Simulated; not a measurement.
# Geometry relaxation of CoO (part 1 of 3)

System: CoO (4 atoms in the cell).
Method: DFT PBE+U, scalar-relativistic, plane waves, PAW, Ueff = 3.32 eV on Co d, spin-polarised.

The structure was built on a prototype by a generator; it need not be a known phase. Figures and captions count atoms from 1; the log counts them from 0 in places.

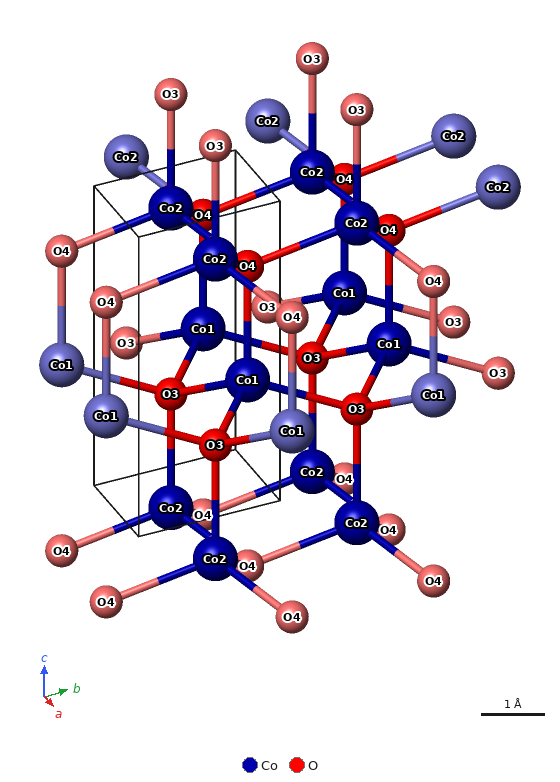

*The structure as given in the input (ball-and-stick view of the cell of the calculation, repeated 2 × 2 × 1, seen slightly off an axis; neighbours outside the cell are drawn fainter; atoms are numbered from 1 in the order of the input).*

Input
```yaml
crystal:
  lattice:
    - [3.11642338, 0.0, 0.0]
    - [-1.55821169, 2.69890182, 0.0]
    - [0.0, 0.0, 4.99281485]
  atoms:
    - { symbol: Co, position: [0.33333333, 0.66666667, 0.5], spin: 2.63 }
    - { symbol: Co, position: [0.66666667, 0.33333333, 0.0], spin: 2.63 }
    - { symbol: O, position: [0.66666667, 0.33333333, 0.37901], spin: 0.26 }
    - { symbol: O, position: [0.33333333, 0.66666667, 0.87901], spin: 0.26 }
basis:
  ecutwfc: 420
kpoints:
  mp_grid: { grid: [9, 9, 4] }
hamiltonian:
  xc: pbe
  hubbard: { sites: [{ species: Co, l: d, u_eff: 3.32 }] }
scf:
  occupations: { method: gaussian, width: 0.1 }
output:
  forces: true
  stress: true
  eigenvalues: true
  populations: true
magnetization:
  spin_polarized: true
relax:
  adjacent_minimum: "off"
  f_tol: 0.05
  max_steps: 80
  cell: { stress_tol: 0.5 }
```

Machine: 2 threads of Intel Xeon @ 2.70GHz, 189 GiB of memory available, shared host.

Run as:
```bash
dft run input.yaml --threads 2 --pin off --max-ram 5120MiB --backend cpu --events-out ev --progress --plain --runs-dir out
```

The program's output
```
Co: projections on atomic orbitals take those of the free atom [Ne] 3s2 3p6 3d7 4s2, of charge +0.00 (hamiltonian.pseudopotentials.projection_atoms); the dataset's partial waves leave at most 1.4e-6 of an orbital's norm unspanned inside its sphere
O: projections on atomic orbitals take those of the free atom [He] 2s2 2p4, of charge +0.00 (hamiltonian.pseudopotentials.projection_atoms); the dataset's partial waves leave at most 1.9e-8 of an orbital's norm unspanned inside its sphere
Engine: dft, x86_64-unknown-linux-gnu
Pseudopotentials: kind: paw
Pseudopotential: Co, paw, valence charge 17, recommended cutoff 420 eV (normal), Co.paw
Pseudopotential: O, paw, valence charge 6, recommended cutoff 420 eV (normal), O.paw
Functional definition: PBE
  parameter kappa = 0.804
  parameter beta = 0.06672455060314922
  exchange = pbe_x(kappa = kappa, mu = beta*pi^2/3)
  correlation = pbe_c(beta = beta)
Crystal: 4 atoms, lattice volume = 41.994 Å³
Basis set: ecut = 420 eV, 833 PW (Γ), exchange–correlation on 48×48×72 points (8 copies of the dense FFT grid, shifted against one another)
Bands: 32, of which v1, the nominal top of the filled ones, is band 23 counted from 1 (22 counted from 0)
Symmetry: 12 space group operations
Space group: P63mc (ITA 186), of the structure as read, at distance tolerance 3.5e-5 Å
Magnetic group: BNS 186.203 (UNI 1433), of the structure as read, at distance tolerance 3.5e-5 Å
k-points: 36 of 324 (time reversal used)
Non-local potential: Co, projectors of the file, l = 0: 3, l = 1: 2, l = 2: 3, l = 3: 1
Non-local potential: O, projectors of the file, l = 0: 2, l = 1: 2, l = 2: 1
PAW form: soft (Blöchl's): semilocal exchange-correlation on the pseudo side does not see the compensation charge
PAW one-centre angular grid: Co, 590 points (default); XC on 64 Gauss nodes
PAW one-centre angular grid: O, 110 points (default); XC on 64 Gauss nodes
Initial density: superposition of atomic densities (chi_scale 0.1, normalization cell, long waves kept (reshape's long-wave potential 0.00 eV rms))
Starting moments: Σ|m| = 5.78 μB on 4 of 4 sites
Initial wavefunctions: pseudopotential atomic-orbital guess
Functional: x = pbe(κ = 0.804, μ = 0.2195149727645171), c = pbe(β = 0.06672455060314922)
SCF iter   1: F=—  HF=-11383.676442 eV  |F-HF|=—  |Δ(HF+E_count)|=         —  Δρ=2.28e-1 (↑8.94e-2 ↓2.28e-1)  dr2=3.15e1  dr2_m=2.11e0  M=4.246 μB ∫|m|=4.246 μB  β_m=0.30  ethr=3.10e-3  ⟨swp⟩=5.3  Hψ=8255  notcnv=0  defer=5
preconditioner: auto → Kerker (q_TF=auto, 2.770 Å⁻¹)  [metal: Δε(μ)=0.004 eV  Ē_g=13.339 eV  σ=0.100 eV  W_gap=0.02  n_scr=22 (ndim 8)  ℏωp=31.4 eV  f_vac=0.000  D(μ)=3.33/eV (n_scr^D=36)]
spin=Collinear: Kerker preconditioning applied to the charge; magnetization (m = ρ↑ − ρ↓) channel mixes plain (no charge-response kernel on spin).
SCF iter   2: F=—  HF=-11380.495046 eV  |F-HF|=—  |Δ(HF+E_count)|=    3.18e0  Δρ=7.35e-2 (↑5.39e-2 ↓7.35e-2)  dr2=1.45e0  dr2_m=1.02e0  M=5.978 μB ∫|m|=5.979 μB  β_m=1.00  ethr=3.10e-3  ⟨swp⟩=3.0  Hψ=5349  notcnv=0  defer=229
SCF iter   3: F=—  HF=-11380.755478 eV  |F-HF|=—  |Δ(HF+E_count)|=   2.60e-1  Δρ=3.49e-2 (↑2.68e-2 ↓3.49e-2)  dr2=9.13e-1  dr2_m=2.72e-2  M=5.964 μB ∫|m|=5.966 μB  β_m=0.30  ethr=3.10e-3  ⟨swp⟩=2.7  Hψ=4117  notcnv=0  defer=253
SCF iter   4: F=—  HF=-11381.349785 eV  |F-HF|=—  |Δ(HF+E_count)|=   5.94e-1  Δρ=2.69e-2 (↑2.69e-2 ↓2.03e-2)  dr2=4.00e-1  dr2_m=3.02e-2  M=5.942 μB ∫|m|=5.944 μB  β_m=0.30  ethr=1.99e-3  ⟨swp⟩=2.9  Hψ=3756  notcnv=0  defer=253
Mixer restart at iter 4: flushing history
spin-set hold released at iteration 4 (site moments contracting): the magnetisation degrees of freedom join the quasi-Newton model from the next iteration; the mixer history was flushed
SCF iter   5: F=—  HF=-11381.677078 eV  |F-HF|=—  |Δ(HF+E_count)|=   3.27e-1  Δρ=1.58e-2 (↑1.58e-2 ↓1.56e-2)  dr2=1.13e-1  dr2_m=4.63e-2  M=5.994 μB ∫|m|=5.997 μB  β_m=0.64  ethr=8.70e-4  ⟨swp⟩=2.1  Hψ=3388  notcnv=0  defer=251
SCF iter   6: F=—  HF=-11382.319104 eV  |F-HF|=—  |Δ(HF+E_count)|=   6.42e-1  Δρ=8.88e-3 (↑7.13e-3 ↓8.88e-3)  dr2=1.72e-2  dr2_m=1.69e-2  M=6.000 μB ∫|m|=6.006 μB  β_m=0.82  ethr=2.45e-4  ⟨swp⟩=2.0  Hψ=3702  notcnv=0  defer=251
SCF iter   7: F=—  HF=-11382.455528 eV  |F-HF|=—  |Δ(HF+E_count)|=   1.36e-1  Δρ=5.12e-3 (↑5.12e-3 ↓5.02e-3)  dr2=1.94e-2  dr2_m=1.75e-3  M=6.000 μB ∫|m|=6.007 μB  β_m=0.73  ethr=3.74e-5  ⟨swp⟩=2.0  Hψ=4821  notcnv=0  defer=252
Mixer restart at iter 7: flushing history
SCF iter   8: F=—  HF=-11379.663005 eV  |F-HF|=—  |Δ(HF+E_count)|=         —  Δρ=2.59e-3 (↑2.28e-3 ↓2.59e-3)  dr2=2.26e-3  dr2_m=9.82e-4  M=6.000 μB ∫|m|=6.009 μB  β_m=1.00  ethr=3.74e-5  ⟨swp⟩=2.5  Hψ=4201  notcnv=0  defer=252
Mixer restart at iter 8: flushing history
SCF iter   9: F=—  HF=-11382.448533 eV  |F-HF|=—  |Δ(HF+E_count)|=    2.79e0  Δρ=1.10e-3 (↑9.27e-4 ↓1.10e-3)  dr2=7.09e-4  dr2_m=1.24e-4  M=6.000 μB ∫|m|=6.007 μB  β_m=0.73  ethr=1.09e-4  ⟨swp⟩=1.5  Hψ=2844  notcnv=0  defer=252
SCF iter  10: F=—  HF=-11382.449035 eV  |F-HF|=—  |Δ(HF+E_count)|=   5.02e-4  Δρ=1.09e-3 (↑7.72e-4 ↓1.09e-3)  dr2=7.85e-4  dr2_m=2.70e-5  M=6.000 μB ∫|m|=6.007 μB  β_m=0.66  ethr=1.54e-6  ⟨swp⟩=2.0  Hψ=4065  notcnv=0  defer=252
SCF iter  11: F=—  HF=-11382.448946 eV  |F-HF|=—  |Δ(HF+E_count)|=   8.92e-5  Δρ=3.00e-4 (↑2.77e-4 ↓3.00e-4)  dr2=8.07e-5  dr2_m=9.09e-6  M=6.000 μB ∫|m|=6.007 μB  β_m=0.76  ethr=1.54e-6  ⟨swp⟩=2.5  Hψ=3338  notcnv=0  defer=252
SCF iter  12: F=—  HF=-11382.449022 eV  |F-HF|=—  |Δ(HF+E_count)|=   7.65e-5  Δρ=1.11e-4 (↑1.09e-4 ↓1.11e-4)  dr2=1.63e-5  dr2_m=6.58e-7  M=6.000 μB ∫|m|=6.007 μB  β_m=0.88  ethr=1.75e-7  ⟨swp⟩=2.2  Hψ=2969  notcnv=0  defer=252
SCF iter  13: F=—  HF=-11382.449042 eV  |F-HF|=—  |Δ(HF+E_count)|=   1.95e-5  Δρ=5.07e-5 (↑2.34e-5 ↓5.07e-5)  dr2=1.76e-6  dr2_m=1.31e-7  M=6.000 μB ∫|m|=6.007 μB  β_m=0.94  ethr=3.54e-8  ⟨swp⟩=2.0  Hψ=3000  notcnv=0  defer=252
SCF iter  14: F=—  HF=-11382.449043 eV  |F-HF|=—  |Δ(HF+E_count)|=         —  Δρ=2.21e-5 (↑1.03e-5 ↓2.21e-5)  dr2=1.03e-7  dr2_m=4.38e-8  M=6.000 μB ∫|m|=6.007 μB  β_m=1.00  ethr=3.83e-9  ⟨swp⟩=2.0  Hψ=3102  notcnv=0  defer=252
Mixer restart at iter 14: flushing history
SCF iter  15: F=—  HF=-11380.089531 eV  |F-HF|=—  |Δ(HF+E_count)|=         —  Δρ=2.59e-2 (↑1.01e-5 ↓2.59e-2)  dr2=1.51e-1  dr2_m=6.46e-2  M=6.000 μB ∫|m|=6.000 μB  ethr=1.09e-4  ⟨swp⟩=1.5  Hψ=2673  notcnv=0  defer=252
Mixer restart at iter 15: flushing history
SCF iter  16: F=—  HF=-11382.449043 eV  |F-HF|=—  |Δ(HF+E_count)|=         —  Δρ=1.77e-5 (↑1.26e-5 ↓1.77e-5)  dr2=1.58e-7  dr2_m=1.88e-8  M=6.000 μB ∫|m|=6.007 μB  β_m=0.94  ethr=2.23e-10  ⟨swp⟩=3.8  Hψ=6694  notcnv=0  defer=205
SCF iter  17: F=—  HF=-11382.449043 eV  |F-HF|=—  |Δ(HF+E_count)|=   6.67e-8  Δρ=1.24e-5 (↑9.97e-6 ↓1.24e-5)  dr2=8.75e-8  dr2_m=8.91e-9  M=6.000 μB ∫|m|=6.007 μB  β_m=0.93  ethr=2.23e-10  ⟨swp⟩=2.0  Hψ=4392  notcnv=0  defer=205
iter 18 did not close the SCF: its close was put off until two iterations running show no level that it waits for move by more than its bar (scf_convergence_deferred on its scf_iter line)
SCF iter  18: F=-11382.449043 eV  HF=-11382.449043 eV  |F-HF|=1.15e-9  |Δ(HF+E_count)|=   7.19e-9  Δρ=7.61e-6 (↑4.34e-6 ↓7.61e-6)  dr2=1.50e-8  dr2_m=4.59e-9  M=6.000 μB ∫|m|=6.007 μB  β_m=0.96  ethr=1.90e-10  ⟨swp⟩=6.8  Hψ=9972  notcnv=0
iter 19 did not close the SCF: its close was put off until two iterations running show no level that it waits for move by more than its bar (scf_convergence_deferred on its scf_iter line)
SCF iter  19: F=-11382.449043 eV  HF=-11382.449043 eV  |F-HF|=2.75e-8  |Δ(HF+E_count)|=   2.54e-8  Δρ=7.56e-6 (↑5.56e-6 ↓7.56e-6)  dr2=3.26e-8  dr2_m=1.74e-9  M=6.000 μB ∫|m|=6.007 μB  β_m=0.81  ethr=3.27e-11  ⟨swp⟩=1.7  Hψ=6605  notcnv=0
SCF iter  20: F=-11382.449043 eV  HF=-11382.449043 eV  |F-HF|=2.03e-9  |Δ(HF+E_count)|=   2.58e-9  Δρ=2.43e-6 (↑1.31e-6 ↓2.43e-6)  dr2=2.98e-9  dr2_m=2.80e-10  M=6.000 μB ∫|m|=6.007 μB  ethr=3.27e-11  ⟨swp⟩=1.6  Hψ=6565  notcnv=0
SCF 1 converged in 20 iterations: F = -11382.449043 eV  dr2 = 2.98e-9
  greatest PAW one-centre occupation: 1.004 electrons in one spin orbital (limit 2), on the Co atom at site 1 (counted from 0), in its partial waves of l = 1
relax step   1: F+E_penalty+E_count = -11382.44904315 eV  Δ(F+E_penalty+E_count) = +0.000e0 eV  max|allowed force component| = 1.866e-1 eV/Å  Δτ_max = 0.0000 Å  P = +32.613 GPa  Ω = 41.994 Å³  (20 SCF iters, dr2 threshold 1.00e-7 eV, accepted)
Crystal: 4 atoms, lattice volume = 45.520 Å³
Basis set: ecut = 420 eV, 905 PW (Γ), exchange–correlation on 48×48×72 points (8 copies of the dense FFT grid, shifted against one another)
Initial density: handed on by an earlier stage of this run
Starting moments: Σ|m| = 5.78 μB on 4 of 4 sites; this step starts from the density that it was given
Initial wavefunctions: those handed on with the density
iter 1 solved again at ethr=8.79e-5 eV; its pass at ethr=3.10e-3 eV (dr2=4.04e-2 eV) is discarded
SCF iter   1: F=—  HF=-11382.931374 eV  |F-HF|=—  |Δ(HF+E_count)|=         —  Δρ=6.27e-3 (↑6.27e-3 ↓5.45e-3)  dr2=3.86e-2  dr2_m=3.86e-3  M=6.000 μB ∫|m|=6.010 μB  β_m=0.30  ethr=8.79e-5  ⟨swp⟩=1.0  Hψ=10801  notcnv=0
preconditioner: auto → Resta (q_TF=auto, 2.733 Å⁻¹)  ε∞=6.5  [insulator: Δε(μ)=0.401 eV  Ē_g=12.888 eV  σ=0.100 eV  W_gap=1.00  n_scr=22 (ndim 8)  ℏωp=30.1 eV  f_vac=0.076  D(μ)=0.00/eV (n_scr^D=0)  ε∞_Penn≈6.5]
spin=Collinear: Resta preconditioning applied to the charge; magnetization (m = ρ↑ − ρ↓) channel mixes plain (no charge-response kernel on spin).
SCF iter   2: F=—  HF=-11382.928912 eV  |F-HF|=—  |Δ(HF+E_count)|=   2.46e-3  Δρ=3.73e-3 (↑3.43e-3 ↓3.73e-3)  dr2=1.43e-2  dr2_m=2.00e-3  M=6.000 μB ∫|m|=6.010 μB  β_m=0.50  ethr=8.38e-5  ⟨swp⟩=2.5  Hψ=3416  notcnv=0
SCF iter   3: F=—  HF=-11382.931459 eV  |F-HF|=—  |Δ(HF+E_count)|=   2.55e-3  Δρ=1.60e-3 (↑1.02e-3 ↓1.60e-3)  dr2=2.59e-3  dr2_m=2.62e-4  M=6.000 μB ∫|m|=6.009 μB  β_m=0.64  ethr=3.10e-5  ⟨swp⟩=2.1  Hψ=3279  notcnv=0
SCF iter   4: F=—  HF=-11382.932306 eV  |F-HF|=—  |Δ(HF+E_count)|=   8.47e-4  Δρ=9.25e-4 (↑8.29e-4 ↓9.25e-4)  dr2=8.85e-4  dr2_m=5.66e-6  M=6.000 μB ∫|m|=6.008 μB  β_m=0.56  ethr=5.64e-6  ⟨swp⟩=2.0  Hψ=3235  notcnv=0
SCF iter   5: F=—  HF=-11382.932289 eV  |F-HF|=—  |Δ(HF+E_count)|=   1.67e-5  Δρ=3.00e-4 (↑2.52e-4 ↓3.00e-4)  dr2=9.85e-5  dr2_m=4.12e-6  M=6.000 μB ∫|m|=6.008 μB  β_m=0.78  ethr=1.92e-6  ⟨swp⟩=2.7  Hψ=3223  notcnv=0
SCF iter   6: F=—  HF=-11382.932440 eV  |F-HF|=—  |Δ(HF+E_count)|=   1.51e-4  Δρ=5.69e-5 (↑5.69e-5 ↓4.53e-5)  dr2=2.52e-6  dr2_m=2.05e-7  M=6.000 μB ∫|m|=6.008 μB  β_m=0.87  ethr=2.14e-7  ⟨swp⟩=2.0  Hψ=3917  notcnv=0
SCF iter   7: F=—  HF=-11382.932446 eV  |F-HF|=—  |Δ(HF+E_count)|=   5.64e-6  Δρ=3.80e-5 (↑3.80e-5 ↓3.71e-5)  dr2=1.53e-6  dr2_m=1.34e-8  M=6.000 μB ∫|m|=6.008 μB  β_m=0.94  ethr=8.70e-10  ⟨swp⟩=6.0  Hψ=9846  notcnv=0
SCF iter   8: F=-11382.932447 eV  HF=-11382.932447 eV  |F-HF|=1.44e-8  |Δ(HF+E_count)|=   1.16e-6  Δρ=8.25e-6 (↑6.53e-6 ↓8.25e-6)  dr2=4.96e-8  dr2_m=3.18e-9  M=6.000 μB ∫|m|=6.008 μB  ethr=8.70e-10  ⟨swp⟩=2.8  Hψ=7641  notcnv=0
SCF 2 converged in 8 iterations: F = -11382.932447 eV  dr2 = 4.96e-8
  greatest PAW one-centre occupation: 1.003 electrons in one spin orbital (limit 2), on the Co atom at site 1 (counted from 0), in its partial waves of l = 1
relax step   2: F+E_penalty+E_count = -11382.93244684 eV  Δ(F+E_penalty+E_count) = -4.834e-1 eV  max|allowed force component| = 1.178e-1 eV/Å  Δτ_max = 0.0007 Å  P = +13.749 GPa  Ω = 45.520 Å³  energy of the carried Pulay correction = -1.529e-2 eV  (8 SCF iters, dr2 threshold 4.00e-7 eV, accepted)
Crystal: 4 atoms, lattice volume = 48.482 Å³
Basis set: ecut = 420 eV, 965 PW (Γ), exchange–correlation on 48×48×72 points (8 copies of the dense FFT grid, shifted against one another)
iter 1 solved again at ethr=5.18e-5 eV; its pass at ethr=3.10e-3 eV (dr2=2.38e-2 eV) is discarded
```
